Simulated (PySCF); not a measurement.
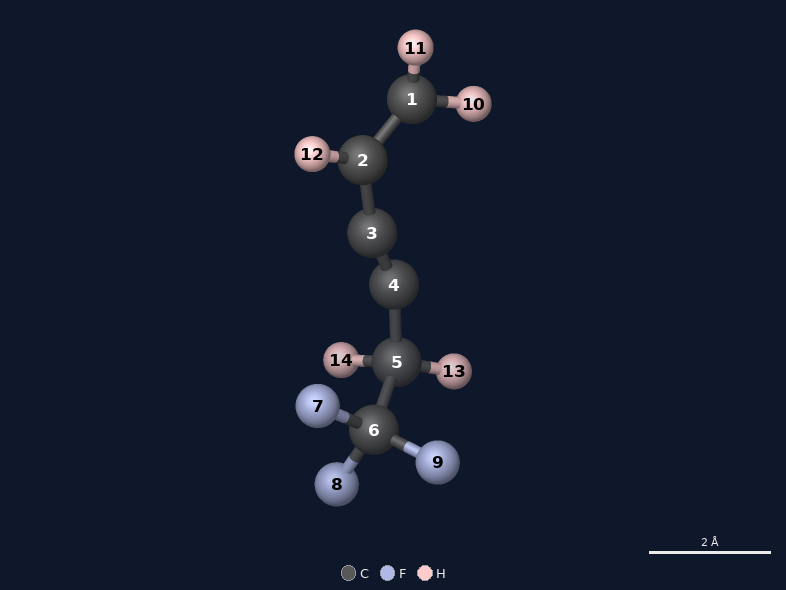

Geometry: a frame of a GFN2-xTB molecular-dynamics simulation, not a minimum.

Give these bond angles: C2–C1–H10, C2–C1–H11, C2–C3–C4, C3–C2–H12, C3–C4–C5, C4–C5–H14, C5–C6–F7, C5–C6–F8, C5–C6–F9, C6–C5–H14, F7–C6–F9, F8–C6–F9.

```json
{"angle": "C2–C1–H10", "degrees": "124.6"}
{"angle": "C2–C1–H11", "degrees": "125.0"}
{"angle": "C2–C3–C4", "degrees": "165.8"}
{"angle": "C3–C2–H12", "degrees": "120.5"}
{"angle": "C3–C4–C5", "degrees": "158.8"}
{"angle": "C4–C5–H14", "degrees": "102.5"}
{"angle": "C5–C6–F7", "degrees": "114.3"}
{"angle": "C5–C6–F8", "degrees": "106.6"}
{"angle": "C5–C6–F9", "degrees": "112.0"}
{"angle": "C6–C5–H14", "degrees": "101.9"}
{"angle": "F7–C6–F9", "degrees": "109.6"}
{"angle": "F8–C6–F9", "degrees": "108.8"}
```

Cost: the PBE0/pcSseg-1 NMR shielding run behind this (14 atoms in its input) took 20 s of wall time on one thread of Arm Neoverse V2, with a peak memory of 0.8 GiB. The host was shared, so the time is rough.
